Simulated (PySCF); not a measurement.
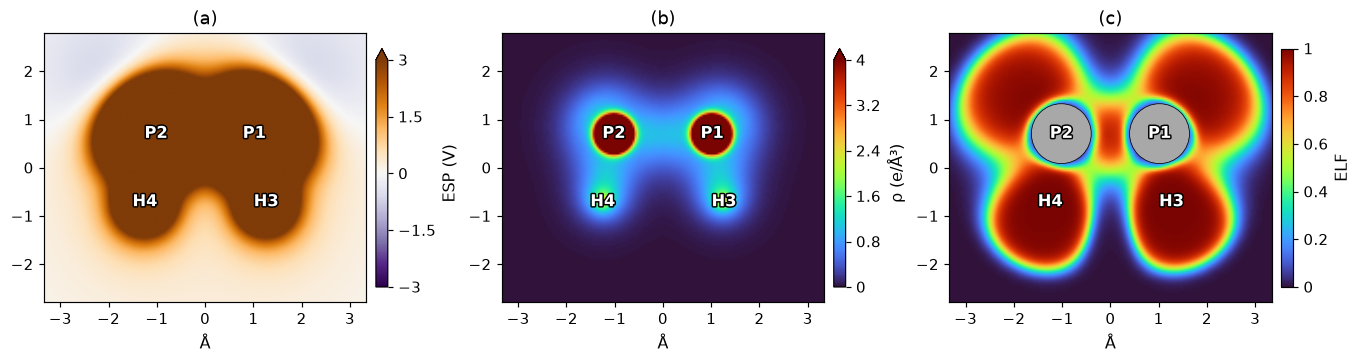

H2P2 (phosphanylidenephosphane). (a) molecular electrostatic potential; (b) total electron density; (c) ELF on the molecular plane. Grey discs cover the atomic cores in the ELF map.

Geometry: PBE0-D3(BJ)/def2-SVP.

These are results of DFT single point, gas phase, functional wB97X (PySCF 2.14.0, density-fitted response routines), not measurements.

Question: Interpret the plot.

Answer: The section cuts through P and H sites. P–P (2.04 Å): the density is about 1 e/Å³ at the midpoint; the ELF peaks at about 0.90 between the atoms: localised, covalent bonding. P–H (1.43 Å): ρ at the midpoint is about 1.1 e/Å³; the ELF climbs to about 1 towards the hydrogen, as it does in any bond to H. The ELF also peaks beside P2 and P1, away from the bonds: lone-pair regions. Outside the dense part of the molecule the potential is most negative (−0.5 V) near P1 and P2.

The PySCF run behind this (4 atoms in its input) took 1.5 s (wall time) on one thread of Arm Neoverse V1, with a peak memory of 0.34 GiB. The host was shared with other jobs, which can slow a run.
